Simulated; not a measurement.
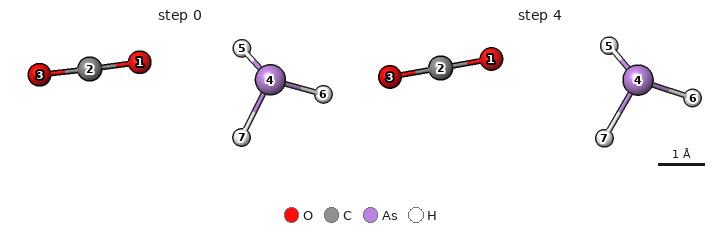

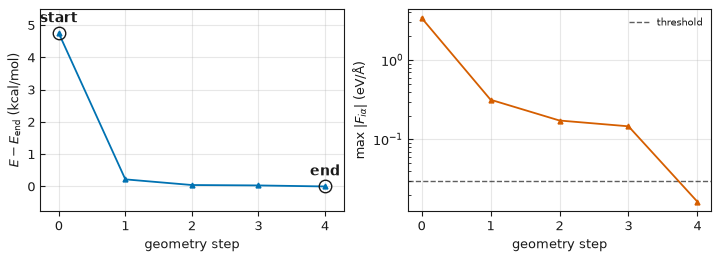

First and last geometry of a relaxation of CH3AsO2 (coarse preliminary run), with the history of the run. The picture is a ball-and-stick view, seen at a tilt.

Method: RKS PBE-D4/def2-SVP.

Input file:
```yaml
crystal:
  periodic: [false, false, false]
  atoms:
    - {symbol: O, position_ang: [0.040800, 0.261000, -1.310700]}
    - {symbol: C, position_ang: [-0.081400, -0.040600, -2.408100]}
    - {symbol: O, position_ang: [-0.165300, -0.343900, -3.506900]}
    - {symbol: As, position_ang: [-0.277000, 0.562400, 1.616900]}
    - {symbol: H, position_ang: [1.137300, 0.243000, 1.259700]}
    - {symbol: H, position_ang: [0.009000, 0.168700, 3.028300]}
    - {symbol: H, position_ang: [-0.663400, -0.850400, 1.320700]}
basis:
  gaussian: {orbitals: def2-SVP}
hamiltonian: {xc: pbe, dispersion: d4}
relax: {f_tol: 0.03, max_steps: 250}
```

Launched with:
```bash
dft run in.yaml --threads 4 --pin off --events-out ev --progress --plain --max-ram 9574MiB
```

Read the history and describe the run.

Answer. It converged. The largest move after the best rigid fit is that of O3, 0.24 Å. By element the largest moves are O 0.24 Å, H 0.22 Å, C 0.21 Å, As 0.18 Å. Among the contacts that change: As4–H5 1.493 → 1.539 Å, C2–O3 1.143 → 1.174 Å. After 4 geometry steps the energy has fallen by 4.75 kcal/mol. Largest force component: 3.4 eV/Å at the start, 0.016 eV/Å at the end. Cost: 3.5 s on 4 threads of Arm Neoverse V2, with other jobs on the host.

Limits of the set-up: the start holds two separate molecules, 2.8 Å apart at their closest, whose relative position is a soft coordinate.
